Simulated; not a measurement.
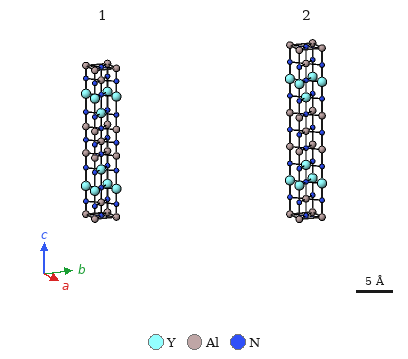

Two geometries of crystalline Y₂Al₃N₅ (a generated structure, set up in I4/mmm) (coarse preliminary run), drawn at one scale. One is the start of a relaxation, the other its converged end. Style: ball-and-stick. Shown: the conventional cell (2 times the calculation's cell), slightly off an axis. Lengths and directions refer to the drawn axes.

Level of theory: DFT PBE, scalar-relativistic, plane waves, PAW. Set-up: plane-wave cutoff 420 eV; k-point mesh 8 × 8 × 8; occupations gaussian; smearing width 0.1 eV; no spin polarisation; cell and atoms relaxed; force threshold 0.04 eV/Å; at most 70 steps.

### Which geometry has the lower energy?

Structure 1 is the relaxed one. The energy falls by 509 meV per atom in 6 accepted moves (7 points after the start). Largest force component: 1.2 eV/Å at the start, 0.029 eV/Å at the end. Pressure: −25.72 GPa at the start and −0.34 GPa at the end. The SCF was repeated once at an unchanged geometry on a basis and grid sized afresh for the cell, which shifted the energy by 2.2 meV per atom at most. The largest moves relative to the cell, 0.29 Å, are those of N atoms. Largest moves by element: N 0.29 Å, Al 0.24 Å, Y 0.22 Å. The drawn cell changes as follows: a = b 3.455 → 3.281 Å (−5.0 %), c 24.429 → 21.475 Å (−12.1 %); the volume changes by −20.7 %. Among the contacts that change: Al–N 2.443 → 1.861 Å, Al–N 2.443 → 1.912 Å, Al–N 2.443 → 2.104 Å, N–Y 2.443 → 2.214 Å. Among the angles between lasting bonds that change: N–Y–N 180.0° → 177.1°, Y–N–Y 180.0° → 177.1°. The space group stays I4/mmm (No. 139). Cost: 5.2 min on 1 thread of Intel(R) Xeon(R) Processor @ 2.50GHz (Skylake/Cascade Lake) (shared host), peak memory 0.58 GiB.
